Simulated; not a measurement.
## Molecular dynamics of CH$_{5}$ClOSi (part 1 of 4)

- system: CH$_{5}$ClOSi
- method: RKS revPBE-D4/6-31G

It belongs to a series of runs on one base structure; here: dynamics from the start. Figures and captions count atoms from 1; the log counts them from 0 in places.

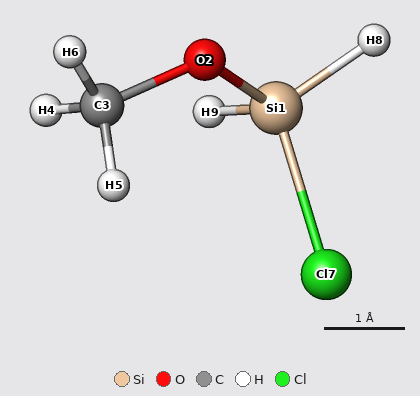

**Figure 1.** The structure as given in the input (ball-and-stick view, seen at a tilt; atoms are numbered from 1 in the order of the input). Bond lengths as drawn: Cl–Si 2.21 Å, C–H 1.10 to 1.11 Å, C–O 1.47 Å, H–Si 1.50 to 1.52 Å and O–Si 1.74 Å.

**The input**
```yaml
crystal:
  periodic: [false, false, false]
  atoms:
    - { symbol: Si, position_ang: [-0.178569, 0.195762, -0.097066] }
    - { symbol: O, position_ang: [-0.858357, 0.587917, 1.452303] }
    - { symbol: C, position_ang: [-1.073084, -0.430229, 2.495207] }
    - { symbol: H, position_ang: [-1.636718, -1.29796, 2.104677] }
    - { symbol: H, position_ang: [-0.107089, -0.772177, 2.90387] }
    - { symbol: H, position_ang: [-1.656349, 0.063109, 3.285007] }
    - { symbol: Cl, position_ang: [1.896137, -0.548965, 0.103894] }
    - { symbol: H, position_ang: [-0.138945, 1.489775, -0.856057] }
    - { symbol: H, position_ang: [-0.928727, -0.931232, -0.777933] }
basis:
  gaussian: { orbitals: "6-31G" }
hamiltonian:
  xc: revpbe
  dispersion: d4
md:
  timestep: 0.25
  n_steps: 150
  ensemble: nve
  temperature: 300.0
  initial_velocities: maxwell_boltzmann
  seed: 947637
```

Run as:
```bash
dft run input.yaml --threads 1 --pin off --max-ram 2048MiB --backend cpu --events-out ev --progress --plain --runs-dir out
```

**Log**
```
Engine: dft, aarch64-unknown-linux-gnu
Functional definition: revPBE
  parameter kappa = 1.245
  parameter beta = 0.06672455060314922
  exchange = pbe_x(kappa = kappa, mu = beta*pi^2/3)
  correlation = pbe_c(beta = beta)
700 factors; integrals over basis functions are off by at most 1.6e-4 eV
mean field evaluation 1: about -23553.9667 eV, gradient 4.9e1 eV
mean field evaluation 2: about -23509.2637 eV, gradient 1.5e2 eV
mean field evaluation 4: about -23558.8814 eV, gradient 1.1e1 eV
mean field evaluation 8: about -23559.1565 eV, gradient 3.7e-1 eV
mean field evaluation 16: about -23559.1569 eV, gradient 4.9e-5 eV
mean field -23559.15687462 eV, -865.7830461723 hartree, gradient 4.9e-5 eV, S^2 0.000000; 0 other end points of the search recorded, 0 dependent functions left out
the calculation of the forces begins
reference -23559.15691424 eV, -865.7830476283 hartree; 25, 25 occupied and 29, 29 virtual orbitals, 700 factors
md step     0: t =     0.00 fs  T =   300.0 K  F+E_penalty+E_count = -23559.67897335 eV  E_kin = 0.271446 eV  conserved = -23559.40752735 eV  (25 SCF iters)
these checks for a lower state are left out or cut short: starts, cluster_reference, orbital_swaps, neighbouring_geometries, increment
700 factors; integrals over basis functions are off by at most 1.6e-4 eV
mean field -23559.15523972 eV, -865.7829860906 hartree, gradient 1.4e-5 eV, S^2 0.000000; 0 other end points of the search recorded, 0 dependent functions left out
the calculation of the forces begins
reference -23559.15527938 eV, -865.7829875484 hartree; 25, 25 occupied and 29, 29 virtual orbitals, 700 factors
md step     1: t =     0.25 fs  T =   298.3 K  F+E_penalty+E_count = -23559.67739464 eV  E_kin = 0.269870 eV  conserved = -23559.40752443 eV  (22 SCF iters)
[... from here on the SCF iterations and repeated set-up lines of each step are left out, up to the last step ...]
md step     2: t =     0.50 fs  T =   293.1 K  F+E_penalty+E_count = -23559.67273834 eV  E_kin = 0.265228 eV  conserved = -23559.40751083 eV  (22 SCF iters)
md step     3: t =     0.75 fs  T =   284.9 K  F+E_penalty+E_count = -23559.66523239 eV  E_kin = 0.257745 eV  conserved = -23559.40748717 eV  (21 SCF iters)
md step     4: t =     1.00 fs  T =   273.9 K  F+E_penalty+E_count = -23559.65526430 eV  E_kin = 0.247809 eV  conserved = -23559.40745492 eV  (21 SCF iters)
md step     5: t =     1.25 fs  T =   260.8 K  F+E_penalty+E_count = -23559.64335786 eV  E_kin = 0.235942 eV  conserved = -23559.40741593 eV  (22 SCF iters)
md step     6: t =     1.50 fs  T =   246.2 K  F+E_penalty+E_count = -23559.63014193 eV  E_kin = 0.222769 eV  conserved = -23559.40737305 eV  (22 SCF iters)
md step     7: t =     1.75 fs  T =   231.0 K  F+E_penalty+E_count = -23559.61630961 eV  E_kin = 0.208981 eV  conserved = -23559.40732846 eV  (22 SCF iters)
md step     8: t =     2.00 fs  T =   215.8 K  F+E_penalty+E_count = -23559.60257606 eV  E_kin = 0.195291 eV  conserved = -23559.40728537 eV  (22 SCF iters)
md step     9: t =     2.25 fs  T =   201.6 K  F+E_penalty+E_count = -23559.58963096 eV  E_kin = 0.182384 eV  conserved = -23559.40724651 eV  (21 SCF iters)
md step    10: t =     2.50 fs  T =   188.9 K  F+E_penalty+E_count = -23559.57809428 eV  E_kin = 0.170880 eV  conserved = -23559.40721459 eV  (21 SCF iters)
md step    11: t =     2.75 fs  T =   178.2 K  F+E_penalty+E_count = -23559.56847560 eV  E_kin = 0.161284 eV  conserved = -23559.40719157 eV  (20 SCF iters)
md step    12: t =     3.00 fs  T =   170.2 K  F+E_penalty+E_count = -23559.56114220 eV  E_kin = 0.153963 eV  conserved = -23559.40717880 eV  (21 SCF iters)
md step    13: t =     3.25 fs  T =   164.8 K  F+E_penalty+E_count = -23559.55629749 eV  E_kin = 0.149121 eV  conserved = -23559.40717694 eV  (21 SCF iters)
md step    14: t =     3.50 fs  T =   162.2 K  F+E_penalty+E_count = -23559.55397153 eV  E_kin = 0.146786 eV  conserved = -23559.40718571 eV  (21 SCF iters)
md step    15: t =     3.75 fs  T =   162.3 K  F+E_penalty+E_count = -23559.55402491 eV  E_kin = 0.146821 eV  conserved = -23559.40720415 eV  (21 SCF iters)
md step    16: t =     4.00 fs  T =   164.6 K  F+E_penalty+E_count = -23559.55616446 eV  E_kin = 0.148934 eV  conserved = -23559.40723054 eV  (21 SCF iters)
md step    17: t =     4.25 fs  T =   168.8 K  F+E_penalty+E_count = -23559.55996984 eV  E_kin = 0.152707 eV  conserved = -23559.40726248 eV  (21 SCF iters)
md step    18: t =     4.50 fs  T =   174.2 K  F+E_penalty+E_count = -23559.56492924 eV  E_kin = 0.157631 eV  conserved = -23559.40729793 eV  (22 SCF iters)
md step    19: t =     4.75 fs  T =   180.3 K  F+E_penalty+E_count = -23559.57047785 eV  E_kin = 0.163144 eV  conserved = -23559.40733371 eV  (22 SCF iters)
md step    20: t =     5.00 fs  T =   186.4 K  F+E_penalty+E_count = -23559.57604188 eV  E_kin = 0.168674 eV  conserved = -23559.40736756 eV  (22 SCF iters)
md step    21: t =     5.25 fs  T =   192.0 K  F+E_penalty+E_count = -23559.58107863 eV  E_kin = 0.173682 eV  conserved = -23559.40739707 eV  (22 SCF iters)
md step    22: t =     5.50 fs  T =   196.4 K  F+E_penalty+E_count = -23559.58511422 eV  E_kin = 0.177694 eV  conserved = -23559.40742011 eV  (21 SCF iters)
md step    23: t =     5.75 fs  T =   199.3 K  F+E_penalty+E_count = -23559.58777518 eV  E_kin = 0.180340 eV  conserved = -23559.40743511 eV  (25 SCF iters)
md step    24: t =     6.00 fs  T =   200.4 K  F+E_penalty+E_count = -23559.58881232 eV  E_kin = 0.181371 eV  conserved = -23559.40744167 eV  (22 SCF iters)
md step    25: t =     6.25 fs  T =   199.7 K  F+E_penalty+E_count = -23559.58811328 eV  E_kin = 0.180674 eV  conserved = -23559.40743923 eV  (22 SCF iters)
md step    26: t =     6.50 fs  T =   197.0 K  F+E_penalty+E_count = -23559.58570748 eV  E_kin = 0.178279 eV  conserved = -23559.40742822 eV  (22 SCF iters)
md step    27: t =     6.75 fs  T =   192.7 K  F+E_penalty+E_count = -23559.58175894 eV  E_kin = 0.174349 eV  conserved = -23559.40740975 eV  (22 SCF iters)
md step    28: t =     7.00 fs  T =   187.0 K  F+E_penalty+E_count = -23559.57654900 eV  E_kin = 0.169163 eV  conserved = -23559.40738554 eV  (22 SCF iters)
md step    29: t =     7.25 fs  T =   180.2 K  F+E_penalty+E_count = -23559.57044964 eV  E_kin = 0.163092 eV  conserved = -23559.40735769 eV  (22 SCF iters)
md step    30: t =     7.50 fs  T =   173.0 K  F+E_penalty+E_count = -23559.56388950 eV  E_kin = 0.156561 eV  conserved = -23559.40732873 eV  (20 SCF iters)
md step    31: t =     7.75 fs  T =   165.8 K  F+E_penalty+E_count = -23559.55731466 eV  E_kin = 0.150013 eV  conserved = -23559.40730127 eV  (21 SCF iters)
md step    32: t =     8.00 fs  T =   159.0 K  F+E_penalty+E_count = -23559.55114794 eV  E_kin = 0.143870 eV  conserved = -23559.40727770 eV  (22 SCF iters)
md step    33: t =     8.25 fs  T =   153.1 K  F+E_penalty+E_count = -23559.54575095 eV  E_kin = 0.138491 eV  conserved = -23559.40726009 eV  (22 SCF iters)
md step    34: t =     8.50 fs  T =   148.3 K  F+E_penalty+E_count = -23559.54139233 eV  E_kin = 0.134143 eV  conserved = -23559.40724981 eV  (22 SCF iters)
md step    35: t =     8.75 fs  T =   144.8 K  F+E_penalty+E_count = -23559.53822627 eV  E_kin = 0.130979 eV  conserved = -23559.40724744 eV  (22 SCF iters)
md step    36: t =     9.00 fs  T =   142.6 K  F+E_penalty+E_count = -23559.53628320 eV  E_kin = 0.129031 eV  conserved = -23559.40725236 eV  (21 SCF iters)
md step    37: t =     9.25 fs  T =   141.7 K  F+E_penalty+E_count = -23559.53547582 eV  E_kin = 0.128212 eV  conserved = -23559.40726411 eV  (21 SCF iters)
md step    38: t =     9.50 fs  T =   141.8 K  F+E_penalty+E_count = -23559.53561470 eV  E_kin = 0.128334 eV  conserved = -23559.40728055 eV  (21 SCF iters)
md step    39: t =     9.75 fs  T =   142.7 K  F+E_penalty+E_count = -23559.53643766 eV  E_kin = 0.129138 eV  conserved = -23559.40729945 eV  (21 SCF iters)
md step    40: t =    10.00 fs  T =   144.0 K  F+E_penalty+E_count = -23559.53764455 eV  E_kin = 0.130326 eV  conserved = -23559.40731843 eV  (21 SCF iters)
md step    41: t =    10.25 fs  T =   145.4 K  F+E_penalty+E_count = -23559.53893463 eV  E_kin = 0.131600 eV  conserved = -23559.40733512 eV  (21 SCF iters)
md step    42: t =    10.50 fs  T =   146.7 K  F+E_penalty+E_count = -23559.54004261 eV  E_kin = 0.132695 eV  conserved = -23559.40734750 eV  (21 SCF iters)
md step    43: t =    10.75 fs  T =   147.4 K  F+E_penalty+E_count = -23559.54076929 eV  E_kin = 0.133415 eV  conserved = -23559.40735446 eV  (20 SCF iters)
md step    44: t =    11.00 fs  T =   147.7 K  F+E_penalty+E_count = -23559.54100261 eV  E_kin = 0.133647 eV  conserved = -23559.40735516 eV  (21 SCF iters)
md step    45: t =    11.25 fs  T =   147.4 K  F+E_penalty+E_count = -23559.54072972 eV  E_kin = 0.133380 eV  conserved = -23559.40734955 eV  (21 SCF iters)
md step    46: t =    11.50 fs  T =   146.7 K  F+E_penalty+E_count = -23559.54003742 eV  E_kin = 0.132699 eV  conserved = -23559.40733821 eV  (21 SCF iters)
md step    47: t =    11.75 fs  T =   145.6 K  F+E_penalty+E_count = -23559.53910233 eV  E_kin = 0.131780 eV  conserved = -23559.40732243 eV  (26 SCF iters)
md step    48: t =    12.00 fs  T =   144.6 K  F+E_penalty+E_count = -23559.53817158 eV  E_kin = 0.130868 eV  conserved = -23559.40730395 eV  (21 SCF iters)
md step    49: t =    12.25 fs  T =   144.0 K  F+E_penalty+E_count = -23559.53753644 eV  E_kin = 0.130252 eV  conserved = -23559.40728485 eV  (21 SCF iters)
md step    50: t =    12.50 fs  T =   143.9 K  F+E_penalty+E_count = -23559.53750082 eV  E_kin = 0.130234 eV  conserved = -23559.40726686 eV  (21 SCF iters)
md step    51: t =    12.75 fs  T =   144.9 K  F+E_penalty+E_count = -23559.53834957 eV  E_kin = 0.131097 eV  conserved = -23559.40725213 eV  (21 SCF iters)
md step    52: t =    13.00 fs  T =   147.1 K  F+E_penalty+E_count = -23559.54031669 eV  E_kin = 0.133074 eV  conserved = -23559.40724234 eV  (21 SCF iters)
md step    53: t =    13.25 fs  T =   150.7 K  F+E_penalty+E_count = -23559.54355881 eV  E_kin = 0.136320 eV  conserved = -23559.40723875 eV  (21 SCF iters)
md step    54: t =    13.50 fs  T =   155.7 K  F+E_penalty+E_count = -23559.54813539 eV  E_kin = 0.140893 eV  conserved = -23559.40724200 eV  (21 SCF iters)
md step    55: t =    13.75 fs  T =   162.2 K  F+E_penalty+E_count = -23559.55399830 eV  E_kin = 0.146746 eV  conserved = -23559.40725259 eV  (21 SCF iters)
md step    56: t =    14.00 fs  T =   169.9 K  F+E_penalty+E_count = -23559.56098876 eV  E_kin = 0.153719 eV  conserved = -23559.40726929 eV  (21 SCF iters)
md step    57: t =    14.25 fs  T =   178.6 K  F+E_penalty+E_count = -23559.56884788 eV  E_kin = 0.161556 eV  conserved = -23559.40729161 eV  (21 SCF iters)
md step    58: t =    14.50 fs  T =   187.8 K  F+E_penalty+E_count = -23559.57723090 eV  E_kin = 0.169913 eV  conserved = -23559.40731761 eV  (20 SCF iters)
md step    59: t =    14.75 fs  T =   197.2 K  F+E_penalty+E_count = -23559.58573224 eV  E_kin = 0.178386 eV  conserved = -23559.40734578 eV  (21 SCF iters)
md step    60: t =    15.00 fs  T =   206.2 K  F+E_penalty+E_count = -23559.59391229 eV  E_kin = 0.186538 eV  conserved = -23559.40737412 eV  (22 SCF iters)
md step    61: t =    15.25 fs  T =   214.3 K  F+E_penalty+E_count = -23559.60132818 eV  E_kin = 0.193927 eV  conserved = -23559.40740090 eV  (22 SCF iters)
md step    62: t =    15.50 fs  T =   221.2 K  F+E_penalty+E_count = -23559.60756366 eV  E_kin = 0.200139 eV  conserved = -23559.40742419 eV  (22 SCF iters)
md step    63: t =    15.75 fs  T =   226.4 K  F+E_penalty+E_count = -23559.61225850 eV  E_kin = 0.204816 eV  conserved = -23559.40744247 eV  (22 SCF iters)
md step    64: t =    16.00 fs  T =   229.5 K  F+E_penalty+E_count = -23559.61513374 eV  E_kin = 0.207679 eV  conserved = -23559.40745427 eV  (22 SCF iters)
md step    65: t =    16.25 fs  T =   230.5 K  F+E_penalty+E_count = -23559.61601363 eV  E_kin = 0.208555 eV  conserved = -23559.40745853 eV  (21 SCF iters)
md step    66: t =    16.50 fs  T =   229.2 K  F+E_penalty+E_count = -23559.61484201 eV  E_kin = 0.207387 eV  conserved = -23559.40745488 eV  (22 SCF iters)
md step    67: t =    16.75 fs  T =   225.7 K  F+E_penalty+E_count = -23559.61169147 eV  E_kin = 0.204249 eV  conserved = -23559.40744284 eV  (21 SCF iters)
md step    68: t =    17.00 fs  T =   220.3 K  F+E_penalty+E_count = -23559.60676735 eV  E_kin = 0.199344 eV  conserved = -23559.40742304 eV  (22 SCF iters)
md step    69: t =    17.25 fs  T =   213.3 K  F+E_penalty+E_count = -23559.60040102 eV  E_kin = 0.193005 eV  conserved = -23559.40739573 eV  (22 SCF iters)
md step    70: t =    17.50 fs  T =   205.2 K  F+E_penalty+E_count = -23559.59303772 eV  E_kin = 0.185675 eV  conserved = -23559.40736263 eV  (22 SCF iters)
md step    71: t =    17.75 fs  T =   196.6 K  F+E_penalty+E_count = -23559.58521256 eV  E_kin = 0.177887 eV  conserved = -23559.40732575 eV  (22 SCF iters)
md step    72: t =    18.00 fs  T =   188.1 K  F+E_penalty+E_count = -23559.57751893 eV  E_kin = 0.170231 eV  conserved = -23559.40728754 eV  (25 SCF iters)
md step    73: t =    18.25 fs  T =   180.5 K  F+E_penalty+E_count = -23559.57056929 eV  E_kin = 0.163318 eV  conserved = -23559.40725081 eV  (21 SCF iters)
md step    74: t =    18.50 fs  T =   174.3 K  F+E_penalty+E_count = -23559.56495038 eV  E_kin = 0.157732 eV  conserved = -23559.40721854 eV  (21 SCF iters)
md step    75: t =    18.75 fs  T =   170.2 K  F+E_penalty+E_count = -23559.56117623 eV  E_kin = 0.153983 eV  conserved = -23559.40719361 eV  (21 SCF iters)
md step    76: t =    19.00 fs  T =   168.5 K  F+E_penalty+E_count = -23559.55964314 eV  E_kin = 0.152465 eV  conserved = -23559.40717847 eV  (21 SCF iters)
md step    77: t =    19.25 fs  T =   169.6 K  F+E_penalty+E_count = -23559.56059108 eV  E_kin = 0.153416 eV  conserved = -23559.40717490 eV  (21 SCF iters)
md step    78: t =    19.50 fs  T =   173.4 K  F+E_penalty+E_count = -23559.56407644 eV  E_kin = 0.156893 eV  conserved = -23559.40718390 eV  (21 SCF iters)
md step    79: t =    19.75 fs  T =   179.9 K  F+E_penalty+E_count = -23559.56995866 eV  E_kin = 0.162754 eV  conserved = -23559.40720482 eV  (20 SCF iters)
md step    80: t =    20.00 fs  T =   188.6 K  F+E_penalty+E_count = -23559.57790580 eV  E_kin = 0.170669 eV  conserved = -23559.40723645 eV  (20 SCF iters)
md step    81: t =    20.25 fs  T =   199.1 K  F+E_penalty+E_count = -23559.58741586 eV  E_kin = 0.180139 eV  conserved = -23559.40727638 eV  (21 SCF iters)
md step    82: t =    20.50 fs  T =   210.6 K  F+E_penalty+E_count = -23559.59785487 eV  E_kin = 0.190533 eV  conserved = -23559.40732150 eV  (22 SCF iters)
md step    83: t =    20.75 fs  T =   222.3 K  F+E_penalty+E_count = -23559.60850641 eV  E_kin = 0.201138 eV  conserved = -23559.40736800 eV  (22 SCF iters)
md step    84: t =    21.00 fs  T =   233.4 K  F+E_penalty+E_count = -23559.61862886 eV  E_kin = 0.211217 eV  conserved = -23559.40741200 eV  (22 SCF iters)
md step    85: t =    21.25 fs  T =   243.2 K  F+E_penalty+E_count = -23559.62751427 eV  E_kin = 0.220064 eV  conserved = -23559.40745062 eV  (22 SCF iters)
md step    86: t =    21.50 fs  T =   250.9 K  F+E_penalty+E_count = -23559.63454072 eV  E_kin = 0.227060 eV  conserved = -23559.40748079 eV  (22 SCF iters)
md step    87: t =    21.75 fs  T =   256.1 K  F+E_penalty+E_count = -23559.63921830 eV  E_kin = 0.231718 eV  conserved = -23559.40750056 eV  (22 SCF iters)
md step    88: t =    22.00 fs  T =   258.3 K  F+E_penalty+E_count = -23559.64122069 eV  E_kin = 0.233712 eV  conserved = -23559.40750872 eV  (22 SCF iters)
md step    89: t =    22.25 fs  T =   257.4 K  F+E_penalty+E_count = -23559.64040307 eV  E_kin = 0.232898 eV  conserved = -23559.40750524 eV  (21 SCF iters)
md step    90: t =    22.50 fs  T =   253.4 K  F+E_penalty+E_count = -23559.63680422 eV  E_kin = 0.229313 eV  conserved = -23559.40749090 eV  (22 SCF iters)
md step    91: t =    22.75 fs  T =   246.6 K  F+E_penalty+E_count = -23559.63063450 eV  E_kin = 0.223167 eV  conserved = -23559.40746735 eV  (22 SCF iters)
md step    92: t =    23.00 fs  T =   237.4 K  F+E_penalty+E_count = -23559.62225107 eV  E_kin = 0.214815 eV  conserved = -23559.40743656 eV  (22 SCF iters)
md step    93: t =    23.25 fs  T =   226.3 K  F+E_penalty+E_count = -23559.61212445 eV  E_kin = 0.204723 eV  conserved = -23559.40740161 eV  (22 SCF iters)
md step    94: t =    23.50 fs  T =   213.8 K  F+E_penalty+E_count = -23559.60079639 eV  E_kin = 0.193431 eV  conserved = -23559.40736491 eV  (22 SCF iters)
```

The revPBE-D4/6-31G dynamics run behind this (9 atoms in its input) needed 4.8 min of wall time on one thread of Arm Neoverse V2, with a peak memory of 0.096 GiB. The host was shared, so the time is rough. The program was a development build.
